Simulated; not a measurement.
# GaF3: from a guess to a relaxed structure

Aim: relax a trial structure of GaF3 and see where it ends.

Program: an electronic-structure code. Level of theory: DFT PBE, scalar-relativistic, plane waves, PAW. These are calculated values, not measurements.

1 further run of the same task is left out (it didn't finish).

### Step 1. The structure to begin with

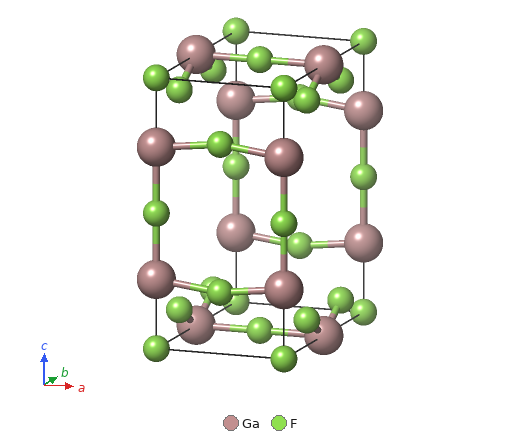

The starting structure, seen slightly off an axis (gallium pink, fluorine green). Atoms on the faces are drawn again on the opposite ones.

Coordinates:

```
CELL_PARAMETERS angstrom
3.72827 0.00000 0.00000
0.00000 6.26990 0.00000
0.00000 0.00000 7.60235
ATOMIC_POSITIONS crystal
Ga 0.00000 0.00000 0.25585
Ga 0.00000 0.00000 0.74415
Ga 0.00000 0.50000 0.00000
F 0.50000 0.00000 0.22676
F 0.00000 0.00000 0.00000
F 0.00000 0.00000 0.50000
F 0.00000 0.71236 0.09393
F 0.00000 0.28764 0.09393
F 0.50000 0.00000 0.77324
F 0.00000 0.71236 0.90607
F 0.00000 0.28764 0.90607
F 0.50000 0.50000 0.00000
```

The cell is invented: 6-connected net, bridging atoms on its edges, bridges bent (Pmmm, No. 47). Lengths come from tabulated atomic sizes and are only a guess.

### Step 2. The guess as it stands, on a coarse mesh

input.yaml

```yaml
crystal:
  lattice:
    - [3.72826995, 0.0, 0.0]
    - [0.0, 6.26989519, 0.0]
    - [0.0, 0.0, 7.60234626]
  atoms:
    - { symbol: Ga, position: [0.0, 0.0, 0.25585448] }
    - { symbol: Ga, position: [0.0, 0.0, 0.74414552] }
    - { symbol: Ga, position: [0.0, 0.5, 0.0] }
    - { symbol: F, position: [0.5, 0.0, 0.22675519] }
    - { symbol: F, position: [0.0, 0.0, 0.0] }
    - { symbol: F, position: [0.0, 0.0, 0.5] }
    - { symbol: F, position: [0.0, 0.71235636, 0.09393183] }
    - { symbol: F, position: [0.0, 0.28764364, 0.09393183] }
    - { symbol: F, position: [0.5, 0.0, 0.77324481] }
    - { symbol: F, position: [0.0, 0.71235636, 0.90606817] }
    - { symbol: F, position: [0.0, 0.28764364, 0.90606817] }
    - { symbol: F, position: [0.5, 0.5, 0.0] }
basis:
  ecutwfc: 420
kpoints:
  mp_grid: { grid: [6, 4, 2] }
hamiltonian:
  xc: pbe
scf:
  occupations: { method: gaussian, width: 0.1 }
  lower_state_search: "off"
output:
  forces: true
  stress: true
  eigenvalues: true
```

Launch:

```bash
$ dft run input.yaml --threads 1 --pin off --max-ram 2560MiB --backend cpu --events-out ev --progress --plain --runs-dir out
```

Output (excerpt; [...] marks lines left out):

```text
[...]
SCF converged after 11 iterations
Free energy (F): -18601.633656 eV
[...]
E sigma→0 (E₀):  -18601.616680 eV
Entropy (-TS):   -0.033952 eV (-2.829 meV/atom)
Fermi energy:    3.928300 eV
[...]
--- Forces (eV/Å), atoms counted from 1 ---
  atom   1  Ga     0.00000000     0.00000000    -2.97900887
  atom   2  Ga     0.00000000     0.00000000     2.97900887
  atom   3  Ga     0.00000000     0.00000000     0.00000000
  atom   4  F      0.00000000     0.00000000     0.83951463
  atom   5  F     -0.00000000     0.00000000     0.00000000
  atom   6  F     -0.00000000     0.00000000     0.00000000
  atom   7  F      0.00000000    10.61803845    30.68204431
  atom   8  F      0.00000000   -10.61803845    30.68204431
[...]
--- Stress (GPa, compression-positive) ---
       16.295952       0.000000       0.000000
        0.000000      85.571931       0.000000
        0.000000       0.000000      80.269206
  P = ⅓ Tr σ = 60.7124 GPa (607.124 kbar)
--- Band table (eV; the first three rows and the last of 24) ---
[...]
```

It took 25 s on 1 thread of Arm Neoverse V1, shared host; peak memory 0.5 GiB.

The probe gives pressure 60.7 GPa, largest force 32.47 eV/Å, gap on this mesh none (metal). A guess like this is first relaxed loosely on the coarse mesh.

### Step 3. Spin check on a coarse mesh

input.yaml

```yaml
crystal:
  lattice:
    - [3.72826995, 0.0, 0.0]
    - [0.0, 6.26989519, 0.0]
    - [0.0, 0.0, 7.60234626]
  atoms:
    - { symbol: Ga, position: [0.0, 0.0, 0.25585448] }
    - { symbol: Ga, position: [0.0, 0.0, 0.74414552] }
    - { symbol: Ga, position: [0.0, 0.5, 0.0] }
    - { symbol: F, position: [0.5, 0.0, 0.22675519], spin: 1.0 }
    - { symbol: F, position: [0.0, 0.0, 0.0], spin: 1.0 }
    - { symbol: F, position: [0.0, 0.0, 0.5], spin: 1.0 }
    - { symbol: F, position: [0.0, 0.71235636, 0.09393183], spin: 1.0 }
    - { symbol: F, position: [0.0, 0.28764364, 0.09393183], spin: 1.0 }
    - { symbol: F, position: [0.5, 0.0, 0.77324481], spin: 1.0 }
    - { symbol: F, position: [0.0, 0.71235636, 0.90606817], spin: 1.0 }
    - { symbol: F, position: [0.0, 0.28764364, 0.90606817], spin: 1.0 }
    - { symbol: F, position: [0.5, 0.5, 0.0], spin: 1.0 }
basis:
  ecutwfc: 420
kpoints:
  mp_grid: { grid: [6, 4, 2] }
hamiltonian:
  xc: pbe
scf:
  occupations: { method: gaussian, width: 0.1 }
  lower_state_search: "off"
output:
  forces: true
  stress: true
  eigenvalues: true
  populations: true
magnetization:
  spin_polarized: true
```

Launch:

```bash
$ dft run input.yaml --threads 1 --pin off --max-ram 2560MiB --backend cpu --events-out ev --progress --plain --runs-dir out
```

Output (excerpt; [...] marks lines left out):

```text
[...]
SCF converged after 18 iterations
Magnetization: 0.4949 μB (51.2474 up, 50.7526 down)
Absolute magnetization: 0.5726 μB (∫|ρ↑−ρ↓|, with the PAW one-centre terms)
Spin contamination: 0.0086 ħ² per cell (⟨S²⟩ above its minimum at these occupations)
[...]
Free energy (F): -18601.663643 eV
[...]
E sigma→0 (E₀):  -18601.655836 eV
Entropy (-TS):   -0.015613 eV (-1.301 meV/atom)
Fermi energy:    4.037102 eV
[...]
--- Forces (eV/Å), atoms counted from 1 ---
  atom   1  Ga     0.00000000     0.00000000    -2.92473295
  atom   2  Ga     0.00000000     0.00000000     2.92473295
  atom   3  Ga     0.00000000     0.00000000     0.00000000
  atom   4  F      0.00000000     0.00000000     0.83485242
  atom   5  F      0.00000000     0.00000000     0.00000000
  atom   6  F      0.00000000     0.00000000     0.00000000
  atom   7  F     -0.00000000    10.57527283    30.50585123
  atom   8  F     -0.00000000   -10.57527283    30.50585123
[...]
--- Stress (GPa, compression-positive) ---
       16.508892       0.000000       0.000000
        0.000000      85.946859       0.000000
        0.000000       0.000000      80.192711
  P = ⅓ Tr σ = 60.8828 GPa (608.828 kbar)
--- Band table (eV; the first three rows and the last of 48) ---
[...]
--- Löwdin populations: 12 sites ---
  site symbol       q [e]    m [muB]
     0     Ga     11.8921    -0.0043
     1     Ga     11.8921    -0.0043
     2     Ga     11.6634    -0.0075
     3      F      7.3807     0.0006
     4      F      7.4445    -0.0037
     5      F      7.3845    -0.0010
     6      F      7.2657     0.1288
     7      F      7.2657     0.1288
     8      F      7.3807     0.0006
     9      F      7.2657     0.1288
    10      F      7.2657     0.1288
    11      F      7.4861    -0.0012
  spilling = 0.004048 (of n_electrons = 102.000000)
```

Run time: 86 s. Hardware: 1 thread of Arm Neoverse V1, shared host; peak memory 0.68 GiB.

Site by site:

```csv
atom,moment in the atom's sphere (μB),Löwdin electrons
Ga1,0.00,11.89
Ga2,0.00,11.89
Ga3,0.00,11.66
F4,0.00,7.38
F5,0.00,7.44
F6,0.00,7.38
F7,0.10,7.27
F8,0.10,7.27
F9,0.00,7.38
F10,0.10,7.27
F11,0.10,7.27
F12,0.00,7.49
```

The Löwdin counts miss 0.41 of the 102 electrons, which the atomic orbitals do not span, so they are no charges.

The same cell is solved with trial moments on F. The largest site moment that stays is 0.10 μB and the cell's total 0.49 μB. The workflow keeps spin only above 0.25 μB on a site, so the next run goes without spin, although a moment survived, so a magnetic state may lie a little lower.

### Step 4. Rough relaxation on the coarse mesh

input.yaml

```yaml
crystal:
  lattice:
    - [3.72826995, 0.0, 0.0]
    - [0.0, 6.26989519, 0.0]
    - [0.0, 0.0, 7.60234626]
  atoms:
    - { symbol: Ga, position: [0.0, 0.0, 0.25585448] }
    - { symbol: Ga, position: [0.0, 0.0, 0.74414552] }
    - { symbol: Ga, position: [0.0, 0.5, 0.0] }
    - { symbol: F, position: [0.5, 0.0, 0.22675519] }
    - { symbol: F, position: [0.0, 0.0, 0.0] }
    - { symbol: F, position: [0.0, 0.0, 0.5] }
    - { symbol: F, position: [0.0, 0.71235636, 0.09393183] }
    - { symbol: F, position: [0.0, 0.28764364, 0.09393183] }
    - { symbol: F, position: [0.5, 0.0, 0.77324481] }
    - { symbol: F, position: [0.0, 0.71235636, 0.90606817] }
    - { symbol: F, position: [0.0, 0.28764364, 0.90606817] }
    - { symbol: F, position: [0.5, 0.5, 0.0] }
basis:
  ecutwfc: 420
kpoints:
  mp_grid: { grid: [6, 4, 2] }
hamiltonian:
  xc: pbe
scf:
  occupations: { method: gaussian, width: 0.1 }
  lower_state_search: "off"
output:
  forces: true
  stress: true
  eigenvalues: true
relax:
  adjacent_minimum: "off"
  f_tol: 0.04
  max_steps: 70
  cell: { stress_tol: 0.4 }
```

Launch:

```bash
$ dft run input.yaml --threads 1 --pin off --max-ram 2560MiB --backend cpu --events-out ev --progress --plain --runs-dir out
```

Output:

```text
Warning: RAYON_NUM_THREADS=1 ignored (pool sized by the plan → 1); use --threads N
Engine: dft, aarch64-unknown-linux-gnu
Pseudopotentials: kind: paw
Pseudopotential: Ga, paw, valence charge 13, recommended cutoff 420 eV (normal), Ga.paw
Pseudopotential: F, paw, valence charge 7, recommended cutoff 420 eV (normal), F.paw
Functional definition: PBE
  parameter kappa = 0.804
  parameter beta = 0.06672455060314922
  exchange = pbe_x(kappa = kappa, mu = beta*pi^2/3)
  correlation = pbe_c(beta = beta)
Crystal: 12 atoms, lattice volume = 177.711 Å³
Basis set: ecut = 420 eV, 3497 PW (Γ), exchange–correlation on 50×90×108 points (8 copies of the dense FFT grid, shifted against one another)
Bands: 63, of which v1, the nominal top of the filled ones, is band 51 counted from 1 (50 counted from 0)
Symmetry: 8 space group operations
Space group: Pmmm (ITA 47), of the structure as read, at distance tolerance 5.6e-5 Å
k-points: 24 of 48
Non-local potential: Ga, projectors of the file, l = 0: 2, l = 1: 2, l = 2: 3, l = 3: 1
Non-local potential: F, projectors of the file, l = 0: 2, l = 1: 2, l = 2: 1
PAW form: soft (Blöchl's): semilocal exchange-correlation on the pseudo side does not see the compensation charge
PAW one-centre angular grid: Ga, 590 points (default); XC on 64 Gauss nodes
PAW one-centre angular grid: F, 110 points (default); XC on 64 Gauss nodes
Initial density: superposition of atomic densities (neutral atoms: chi_scale 0, normalization atom), corrected by the library's trained network
Initial wavefunctions: pseudopotential atomic-orbital guess
Functional: x = pbe(κ = 0.804, μ = 0.2195149727645171), c = pbe(β = 0.06672455060314922)
SCF iter   1: F=—  HF=-18601.757204 eV  |F-HF|=—  |Δ(HF+E_count)|=         —  Δρ=1.81e-2  dr2=9.73e-1  ethr=1.77e-3  ⟨swp⟩=5.5  Hψ=6020  notcnv=0  defer=44
preconditioner: auto → LDOS  [metal: Δε(μ)=0.067 eV  Ē_g=18.848 eV  σ=0.100 eV  W_gap=0.36  n_scr=44 (ndim 8)  ℏωp=28.1 eV  f_vac=0.373  D(μ)=3.44/eV (n_scr^D=12)  β→1.0]
SCF iter   2: F=—  HF=-18601.736873 eV  |F-HF|=—  |Δ(HF+E_count)|=   2.03e-2  Δρ=1.92e-2  dr2=6.19e-1  ethr=9.54e-4  ⟨swp⟩=3.1  Hψ=2607  notcnv=0  defer=159
SCF iter   3: F=—  HF=-18601.641264 eV  |F-HF|=—  |Δ(HF+E_count)|=   9.56e-2  Δρ=6.34e-3  dr2=5.46e-2  ethr=6.06e-4  ⟨swp⟩=2.0  Hψ=2962  notcnv=0  defer=158
SCF iter   4: F=—  HF=-18601.635828 eV  |F-HF|=—  |Δ(HF+E_count)|=   5.44e-3  Δρ=2.88e-3  dr2=9.92e-3  ethr=5.35e-5  ⟨swp⟩=2.0  Hψ=2636  notcnv=0  defer=158
SCF iter   5: F=—  HF=-18601.635447 eV  |F-HF|=—  |Δ(HF+E_count)|=   3.81e-4  Δρ=1.80e-3  dr2=6.26e-3  ethr=9.73e-6  ⟨swp⟩=2.0  Hψ=2689  notcnv=0  defer=158
SCF iter   6: F=—  HF=-18601.635280 eV  |F-HF|=—  |Δ(HF+E_count)|=   1.66e-4  Δρ=7.33e-4  dr2=1.16e-3  ethr=6.13e-6  ⟨swp⟩=1.2  Hψ=1521  notcnv=0  defer=158
SCF iter   7: F=—  HF=-18601.635250 eV  |F-HF|=—  |Δ(HF+E_count)|=   3.08e-5  Δρ=1.38e-4  dr2=3.09e-5  ethr=1.14e-6  ⟨swp⟩=1.0  Hψ=1368  notcnv=0  defer=158
SCF iter   8: F=—  HF=-18601.633656 eV  |F-HF|=—  |Δ(HF+E_count)|=   1.59e-3  Δρ=2.49e-5  dr2=7.19e-7  ethr=3.03e-8  ⟨swp⟩=2.0  Hψ=2583  notcnv=0  defer=158
SCF iter   9: F=—  HF=-18601.633656 eV  |F-HF|=—  |Δ(HF+E_count)|=   3.11e-7  Δρ=1.46e-5  dr2=3.57e-7  ethr=9.80e-11  ⟨swp⟩=11.9  Hψ=6722  notcnv=0
SCF iter  10: F=—  HF=-18601.633656 eV  |F-HF|=—  |Δ(HF+E_count)|=   1.20e-8  Δρ=8.87e-6  dr2=1.17e-7  ethr=3.50e-10  ⟨swp⟩=1.5  Hψ=1367  notcnv=0
SCF iter  11: F=-18601.633656 eV  HF=-18601.633656 eV  |F-HF|=1.15e-8  |Δ(HF+E_count)|=   8.56e-9  Δρ=3.40e-6  dr2=1.64e-8  ethr=9.80e-11  ⟨swp⟩=5.0  Hψ=4957  notcnv=0
SCF 1 converged in 11 iterations: F = -18601.633656 eV  dr2 = 1.64e-8
relax step   1: F+E_penalty+E_count = -18601.63365594 eV  Δ(F+E_penalty+E_count) = +0.000e0 eV  max|allowed force component| = 3.068e1 eV/Å  Δτ_max = 0.0000 Å  P = +60.712 GPa  Ω = 177.711 Å³  (11 SCF iters, dr2 threshold 1.00e-7 eV, accepted)
[... from here on, the SCF cycles and remarks between the steps are left out ...]
relax step   2: F+E_penalty+E_count = -18617.43230444 eV  Δ(F+E_penalty+E_count) = -1.580e1 eV  max|allowed force component| = 1.427e1 eV/Å  Δτ_max = 0.1319 Å  P = +22.306 GPa  Ω = 191.160 Å³  energy of the carried Pulay correction = -5.325e-2 eV  (10 SCF iters, dr2 threshold 1.20e-6 eV, accepted)
relax step   3: F+E_penalty+E_count = -18624.15637068 eV  Δ(F+E_penalty+E_count) = -6.724e0 eV  max|allowed force component| = 6.960e0 eV/Å  Δτ_max = 0.1384 Å  P = +7.519 GPa  Ω = 196.046 Å³  energy of the carried Pulay correction = -7.166e-2 eV  (7 SCF iters, dr2 threshold 1.20e-6 eV, accepted)
relax step   4: F+E_penalty+E_count = -18627.70336899 eV  Δ(F+E_penalty+E_count) = -3.547e0 eV  max|allowed force component| = 3.176e0 eV/Å  Δτ_max = 0.2000 Å  P = +4.538 GPa  Ω = 188.313 Å³  energy of the carried Pulay correction = -4.231e-2 eV  (7 SCF iters, dr2 threshold 1.20e-6 eV, accepted)
relax step   5: F+E_penalty+E_count = -18629.24998201 eV  Δ(F+E_penalty+E_count) = -1.547e0 eV  max|allowed force component| = 1.168e0 eV/Å  Δτ_max = 0.2000 Å  P = +1.464 GPa  Ω = 184.892 Å³  energy of the carried Pulay correction = -2.892e-2 eV  (7 SCF iters, dr2 threshold 1.20e-6 eV, accepted)
relax step   6: F+E_penalty+E_count = -18629.63664089 eV  Δ(F+E_penalty+E_count) = -3.867e-1 eV  max|allowed force component| = 1.858e-1 eV/Å  Δτ_max = 0.1736 Å  P = -0.233 GPa  Ω = 181.592 Å³  energy of the carried Pulay correction = -1.577e-2 eV  (7 SCF iters, dr2 threshold 1.20e-6 eV, accepted)
relax step   7: F+E_penalty+E_count = -18629.64908322 eV  Δ(F+E_penalty+E_count) = -1.244e-2 eV  max|allowed force component| = 5.351e-2 eV/Å  Δτ_max = 0.0081 Å  P = +0.147 GPa  Ω = 180.613 Å³  energy of the carried Pulay correction = -1.183e-2 eV  (6 SCF iters, dr2 threshold 1.20e-6 eV, accepted)
relax step   8: F+E_penalty+E_count = -18629.64857843 eV  Δ(F+E_penalty+E_count) = +5.048e-4 eV  max|allowed force component| = 3.415e-3 eV/Å  Δτ_max = 0.0050 Å  P = -0.003 GPa  Ω = 180.822 Å³  energy of the carried Pulay correction = -1.267e-2 eV  (5 SCF iters, dr2 threshold 1.79e-7 eV, accepted)
relax step   9: F+E_penalty+E_count = -18629.66601331 eV  Δ(F+E_penalty+E_count) = -1.743e-2 eV  max|allowed force component| = 3.078e-3 eV/Å  Δτ_max = 0.0000 Å  P = +0.179 GPa  Ω = 180.822 Å³  stress off target by 3.75e-1 GPa  SCF on the basis re-selected at this cell (its energy is not comparable with the rows above)  (5 SCF iters)
basis re-selected at this cell: Δ(F+E_penalty+E_count) = -1.743e-2 eV, ΔP = +0.183 GPa vs the last step (what re-selecting the basis moved, of the pressure what is left beyond the Pulay correction that the steps carried, after the strain that the cell walked since its last selection, with what the two solves' SCF thresholds leave and, on support functions, any second-order correction that the steps lacked; it is no measure of the basis error at this ecutwfc). The dense FFT grid was sized anew with the basis: this SCF ran on 27×45×54 points, the steps before it on 25×45×54, so part of this shift can come from that change (see relax.cell in the input reference). This SCF's stress stands 3.75e-1 GPa from its target on what of the cell is left free (relax.cell.stress_tol is 4.00e-1 GPa) and its largest allowed force component is 3.08e-3 eV/Å (relax.f_tol is 4.00e-2 eV/Å): within both
SCF converged after 5 iterations
Free energy (F): -18629.666013 eV
Harris-Foulkes:  -18629.666013 eV  (|F-HF|=5.92e-9)
Internal energy: -18629.666013 eV  (E = F + TS)
E sigma→0 (E₀):  -18629.666013 eV
Fermi energy:    1.594797 eV
--- Per-component energies (eV) ---
  E_band       = -875.456887
  E_kinetic    = 2201.012941
  E_local      = -15730.289556  (includes V_loc(G=0)·N_el)
  E_nonlocal   = 1973.312994
  E_hartree    = 6832.037382
  E_xc         = -911.031445
  E_vxc        = -1077.581290  (∫ρ·V_xc dr)
  E_paw        = -7817.349396  (= ΣΔE_a)
  E_vpaw       = -1906.002990  (= ΣTr[D̂ρ^β])
  E_aug_tail   = 0.018547  (compensation charges beyond the density's cutoff)
  E_ewald      = -5177.377479
  E_smearing   = -0.000000  (= −TS)
  E_closure    = -0.000000  (closes the sum)
  Σ components = -18629.666013   (vs F -18629.666013, Δ=0.00e0)
--- Forces (eV/Å), atoms counted from 1 ---
  atom   1  Ga     0.00000000     0.00000000    -0.00223537
  atom   2  Ga     0.00000000     0.00000000     0.00223537
  atom   3  Ga    -0.00000000     0.00000000     0.00000000
  atom   4  F      0.00000000     0.00000000    -0.00226722
  atom   5  F     -0.00000000     0.00000000     0.00000000
  atom   6  F      0.00000000     0.00000000     0.00000000
  atom   7  F      0.00000000     0.00307779    -0.00096280
  atom   8  F      0.00000000    -0.00307779    -0.00096280
  atom   9  F      0.00000000     0.00000000     0.00226722
  atom  10  F      0.00000000     0.00307779     0.00096280
  atom  11  F      0.00000000    -0.00307779     0.00096280
  atom  12  F     -0.00000000     0.00000000     0.00000000
  max |Σ_I F_I| component: 4.34e-19 eV/Å
--- Stress (GPa, compression-positive) ---
        0.375207       0.000000       0.000000
        0.000000       0.169889       0.000000
        0.000000       0.000000      -0.007539
  P = ⅓ Tr σ = 0.1792 GPa (1.792 kbar)
--- Band table (eV; the first three rows and the last of 24) ---
  k-point 0: bands = ["-21.9300", "-21.4860", "-21.3098", "-21.3048", "-20.9839", "-20.7405", "-20.6640", "-20.5630", "-20.5609", "-12.4965", "-12.2760", "-12.2352", "-12.2345", "-12.1901", "-12.1317", "-12.1019", "-12.0940", "-12.0479", "-12.0475", "-12.0435", "-12.0368", "-11.8589", "-11.7149", "-11.5512", "-5.8355", "-5.0107", "-4.8958", "-4.7461", "-4.5661", "-4.4514", "-3.8259", "-3.2202", "-2.9975", "-2.9158", "-2.5177", "-2.0827", "-1.8646", "-1.7816", "-1.6802", "-1.5569", "-1.5420", "-1.4008", "-1.3727", "-1.3368", "-1.3358", "-1.2781", "-1.2042", "-1.1431", "-1.1262", "-1.0239", "-0.3778", "3.5586", "6.6649", "7.1684", "9.2139", "10.2823", "10.5719", "12.1915", "12.2166", "12.3412", "13.0627", "14.7362", "14.7459"]
[... 3 lines left out ...]
--- Relaxed structure (8 steps of the walk, 8 accepted, 1 SCFs on fresh bases) ---
  F+E_penalty+E_count = -18629.66601331 eV   max|allowed force component| = 3.078e-3 eV/Å   (the final SCF, on the basis selected at the relaxed cell)
  cell:  # Å, volume = 180.8218 Å³
    - [3.8132720828430684, 0.0, 0.0]
    - [0.0, 6.304959194906058, 0.0]
    - [0.0, 0.0, 7.520916807317949]
  atoms:
    - { symbol: Ga, position: [-1.6815582799699182e-38, 2.3056252980958353e-20, 0.24780636354467045] }
    - { symbol: Ga, position: [1.8497141079669101e-37, 2.3056252980958353e-20, 0.7521936364553294] }
    - { symbol: Ga, position: [-1.6311115315708208e-36, 0.5, -6.156177603380776e-19] }
    - { symbol: F, position: [0.5, 2.305625298095829e-20, 0.2607008861557925] }
    - { symbol: F, position: [-1.6815582799699182e-38, 2.3056252980958353e-20, -6.156177603380776e-19] }
    - { symbol: F, position: [-2.186025763960894e-37, 2.3056252980958353e-20, 0.5] }
    - { symbol: F, position: [2.4046283403569834e-36, 0.6970437828364748, 0.2032260379380824] }
    - { symbol: F, position: [-6.221765635888698e-37, 0.3029562171635252, 0.2032260379380824] }
    - { symbol: F, position: [0.5, 2.305625298095829e-20, 0.7392991138442075] }
    - { symbol: F, position: [-1.6815582799699182e-38, 0.6970437828364748, 0.7967739620619175] }
    - { symbol: F, position: [-1.6815582799699182e-38, 0.3029562171635252, 0.7967739620619175] }
    - { symbol: F, position: [0.5, 0.5, -6.156177603380776e-19] }
```

It took 3.4 min on 1 thread of Arm Neoverse V1, shared host; peak memory 0.52 GiB.

The steps of the relaxation:

| step | energy from step 1 (eV/cell) | largest force component (eV/Å) | pressure (GPa) | volume (Å³) |
| --- | --- | --- | --- | --- |
| 1 | 0.0000 | 30.6820 | 60.71 | 177.71 |
| 2 | -15.7986 | 14.2656 | 22.31 | 191.16 |
| 3 | -22.5227 | 6.9599 | 7.52 | 196.05 |
| 4 | -26.0697 | 3.1762 | 4.54 | 188.31 |
| 5 | -27.6163 | 1.1682 | 1.46 | 184.89 |
| 6 | -28.0030 | 0.1858 | -0.23 | 181.59 |
| 7 | -28.0154 | 0.0535 | 0.15 | 180.61 |
| 8 | -28.0149 | 0.0034 | 0.00 | 180.82 |
| 9 | -28.0324 | 0.0031 | 0.18 | 180.82 |

Step 1 is the start. Step 9 repeats the geometry before it on a plane-wave basis chosen anew for that cell, so its energy need not be comparable with the rows above.

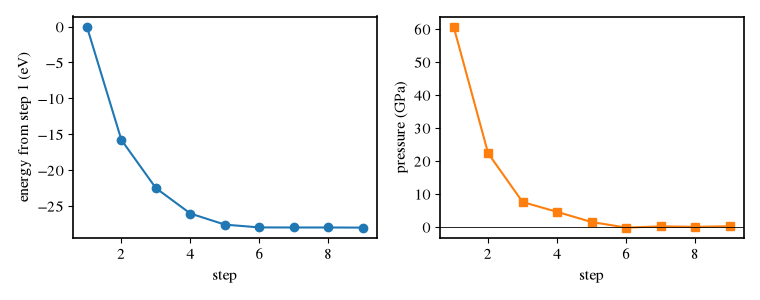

Energy and pressure along the relaxation.

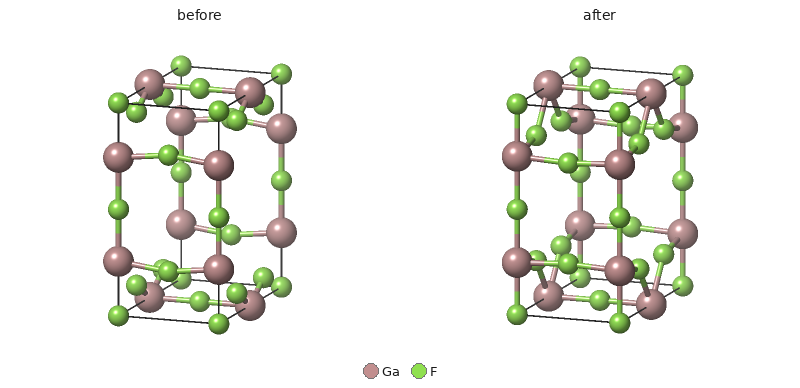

Before and after, at one scale.

|  | before | after | change |
| --- | --- | --- | --- |
| a (Å) | 3.728 | 3.813 | +2.3 % |
| b (Å) | 6.270 | 6.305 | +0.6 % |
| c (Å) | 7.602 | 7.521 | -1.1 % |
| volume (Å³/atom) | 14.81 | 15.07 | +1.8 % |
| shortest distance (Å) | 1.428 | 1.864 | +30.5 % |
| space group (0.01 Å) | Pmmm | Pmmm | same |

Forces and stress were held to the start's 8 operations: a distortion of lower symmetry was not tested.

(Part 1 of 2 ends here.)
